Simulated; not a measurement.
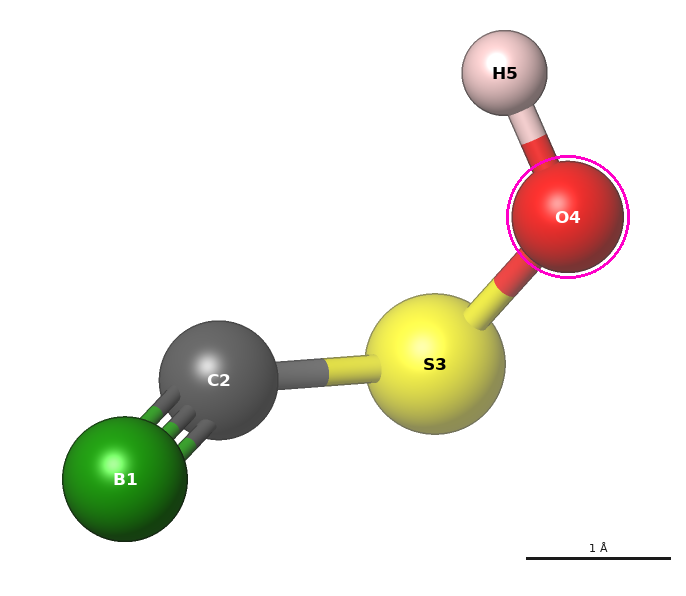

(Drawn from a calculation with the program.)

Orthographic view. Atoms fade into the background with distance from the viewer. Geometry: atoms displaced at random (about 0.07 Å) from a stationary point of GFN2-xTB.

Q: Name the neighbours of the circled atom.

A: The circled atom is O4; it is bonded to S3, H5.

Q: Which two atoms are farthest apart in space?

A: B1 and H5, 3.96 Å.

Q: Which atom is farthest from the viewer?

A: S3, 0.8 Å behind the mean position.

Q: Which atom is nearest the viewer?

A: B1, 0.9 Å in front of the mean position.

Time and hardware: the CCSD(T)/def2-TZVPP run behind this (5 atoms in its input) took 69 s of wall time on 4 threads (processor not recorded). The program was a development build.
